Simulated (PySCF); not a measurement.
**Run report: GeClF, geometry relaxation**

The run: geometry relaxation of GeClF, multiplicity 3. Method and program: PBE0-D3(BJ)/def2-SVP geometry optimisation, gas phase (PySCF 2.14.0).

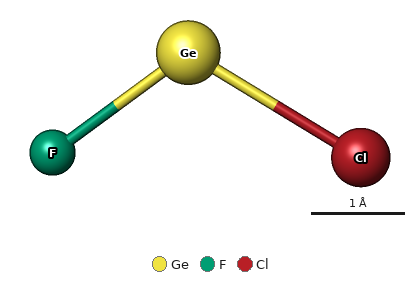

*The input geometry (ball-and-stick view, seen at a tilt). Sticks mark near contacts.*

**Input**
```
{"job": {"xc": "PBE0", "basis": "def2-SVP", "d3": "d3bj", "grid": 2, "kind": "geom", "shake": 0.01}, "charge": 0, "multiplicity": 3}
Ge    -0.162116     0.740938     0.025120
F     -1.620341    -0.488617    -0.024986
Cl     1.776988    -0.284724    -0.006761
```

The first line tells a small driver script what to run in PySCF; the rest is the geometry in Å.

Machine: 1 CPU thread, shared host.

Launch command:
```bash
OMP_NUM_THREADS=1 python <driver script> task.json out
```

**What the program printed**
```
step   0  E = -2636.01358683  max force = 0.039989
step   1  E = -2636.02103718  max force = 0.028155
step   2  E = -2636.02237478  max force = 0.013590
step   3  E = -2636.02307676  max force = 0.003634
step   4  E = -2636.02312826  max force = 0.000829
step   5  E = -2636.02313631  max force = 0.000547
step   6  E = -2636.02313836  max force = 0.000051
optimisation converged
```

**Trajectory as extended XYZ (Å, eV, eV/Å), 7 frames, from step=0 to step=6**
```
3
Properties=species:S:1:pos:R:3:forces:R:3 step=0 energy=-71729.58326
Ge   -0.1621    0.7409    0.0251   -1.6891  -2.0563  -0.0816
F    -1.6203   -0.4886   -0.0250    1.9435   1.7982   0.0744
Cl    1.7770   -0.2847   -0.0068   -0.2544   0.2581   0.0071
3
Properties=species:S:1:pos:R:3:forces:R:3 step=1 energy=-71729.78600
Ge   -0.2354    0.6712    0.0223    1.4230   1.0584   0.0427
F    -1.5006   -0.4482   -0.0222   -1.4478  -1.1437  -0.0434
Cl    1.7306   -0.2554   -0.0067    0.0248   0.0853   0.0007
3
Properties=species:S:1:pos:R:3:forces:R:3 step=2 energy=-71729.82240
Ge   -0.2018    0.6805    0.0229   -0.6429  -0.6988  -0.0267
F    -1.5694   -0.4716   -0.0221    0.6625   0.6317   0.0267
Cl    1.7657   -0.2412   -0.0075   -0.0195   0.0671  -0.0001
3
Properties=species:S:1:pos:R:3:forces:R:3 step=3 energy=-71729.84150
Ge   -0.2112    0.6666    0.0225   -0.1183  -0.1869  -0.0066
F    -1.5570   -0.4616   -0.0209    0.1135   0.1475   0.0076
Cl    1.7627   -0.2374   -0.0082    0.0048   0.0394  -0.0010
3
Properties=species:S:1:pos:R:3:forces:R:3 step=4 energy=-71729.84290
Ge   -0.2134    0.6570    0.0223    0.0338  -0.0092   0.0003
F    -1.5591   -0.4580   -0.0194   -0.0427  -0.0091   0.0012
Cl    1.7670   -0.2313   -0.0095    0.0089   0.0183  -0.0016
3
Properties=species:S:1:pos:R:3:forces:R:3 step=5 energy=-71729.84312
Ge   -0.2132    0.6524    0.0223    0.0222   0.0038   0.0009
F    -1.5633   -0.4578   -0.0182   -0.0281  -0.0122   0.0009
Cl    1.7711   -0.2270   -0.0107    0.0059   0.0084  -0.0019
3
Properties=species:S:1:pos:R:3:forces:R:3 step=6 energy=-71729.84318
Ge   -0.2132    0.6485    0.0225   -0.0009   0.0017   0.0010
F    -1.5673   -0.4587   -0.0163    0.0000  -0.0026   0.0011
Cl    1.7750   -0.2222   -0.0128    0.0009   0.0009  -0.0021
```

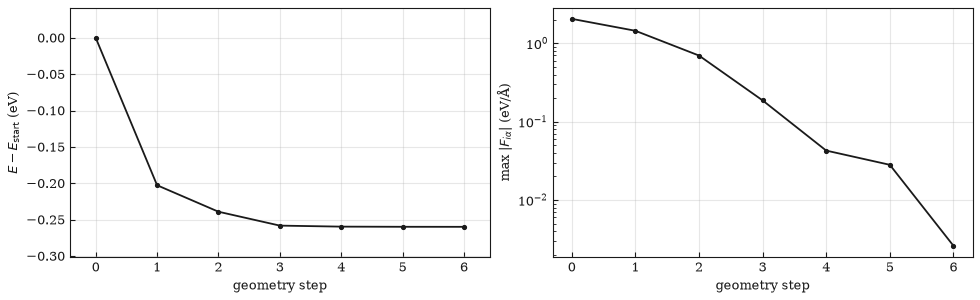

*Progress of the relaxation, step by step (steps are counted from 0).*

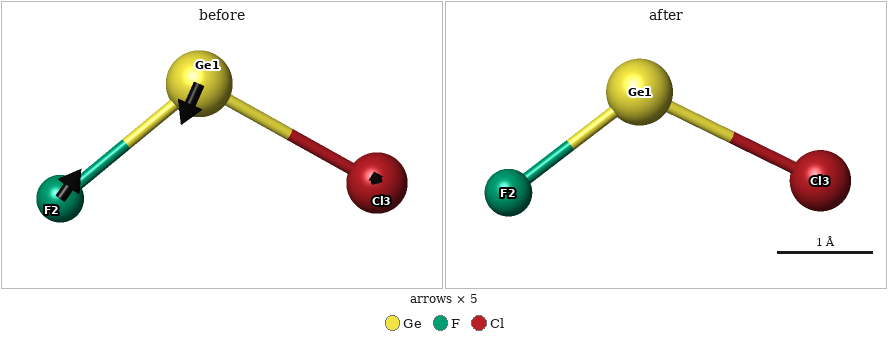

*Before (left) and after (right) the relaxation, at one scale (ball-and-stick view, seen at a tilt). The black arrows give the displacements, magnified 5 times.*

The energy falls by 0.260 eV in 6 geometry steps. The largest force component goes from 2.1 to 0.0026 eV/Å. The atom that moves furthest after the best rigid fit is Ge1 (0.095 Å). By element the largest moves are Ge 0.095 Å, F 0.078 Å, Cl 0.025 Å. Among the contacts that change: Ge1–F2 1.908 → 1.750 Å, Ge1–Cl3 2.194 → 2.171 Å. Among the angles that change: F2–Ge1–Cl3 112.0° → 117.0°. (Atoms are counted from 1 in the order of the input.)

**Results in brief**

```json
{"quantity": "outcome", "value": "converged"}
{"quantity": "total energy", "value": "−2636.023138 hartree"}
{"quantity": "⟨S²⟩", "value": "2.004"}
{"quantity": "dipole moment", "value": "1.64 D"}
{"quantity": "point group", "value": "Cs"}
{"quantity": "wall time", "value": "16 s"}
{"quantity": "peak memory", "value": "0.32 GiB"}
```

Hardware used: one thread of Arm Neoverse V2. The machine was shared with other jobs.
